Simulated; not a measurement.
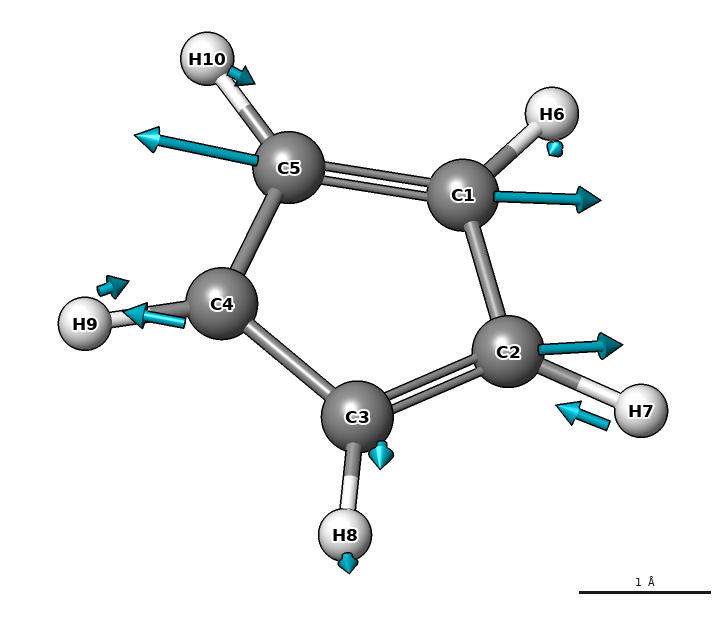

Arrows show the forces on the atoms, 0.4 Å of arrow for 1 eV/Å; forces under a tenth of the largest aren't drawn. The species has charge −1 and is a spin singlet. Level of theory: ωB97M-V/def2-TZVPPD.

Q: On which atom is the force largest, and how large is it?

A: On C5: 2.51 eV/Å.

Q: Along which bond is the force strongest?

A: C1–C5, now 1.364 Å: the forces push its atoms apart, so a first step downhill lengthens it.

List the force components in the frame of the picture (x right, y up, z towards the viewer), in eV/Å.

```
atom     Fx     Fy     Fz
  C1   2.07  −0.08  −0.60
  C2   1.63   0.10  −0.57
  C3  −0.03  −0.52   0.43
  C4  −1.22   0.23  −0.19
  C5  −2.39   0.50   0.58
  H6  −0.19  −0.21   0.25
  H7  −1.04   0.41   0.07
  H8   0.04  −0.37   0.25
  H9   0.60   0.21  −0.18
 H10   0.52  −0.28  −0.03
```

Timing: the wB97M-V/def2-TZVPPD run behind this (10 atoms in its input) took 20 s of wall time on 4 threads (processor not recorded). The program was a development build.
